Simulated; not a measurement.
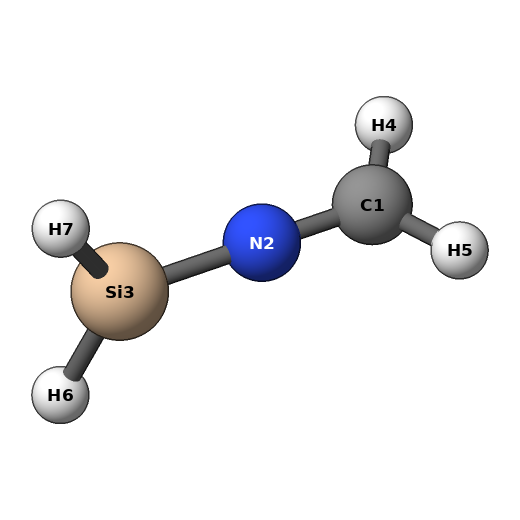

The questions are on Mulliken charges. Charge +1, singlet. The computed structure is the end point of a PBE0-D4/def2-TZVP optimisation. No frequency run is at hand to confirm it as a minimum. Level of theory: RKS PBE0-D4/def2-TZVP.

### Which atom carries the highest charge (most positive or least negative)?

Si3 (0.48 e).

### And the lowest?

N2 (−0.17 e).

Give the Mulliken charges atom by atom.

```csv
atom,value (e)
C1,0.01
N2,−0.17
Si3,0.48
H4,0.21
H5,0.21
H6,0.13
H7,0.13
```

Mulliken values depend strongly on the basis set and can even reverse the polarity of a bond.

Run time: the PBE0-D4/def2-TZVP run behind this (7 atoms in its input) needed 9 s on 2 threads of Arm Neoverse V2. The host was shared, and the program was a development build.
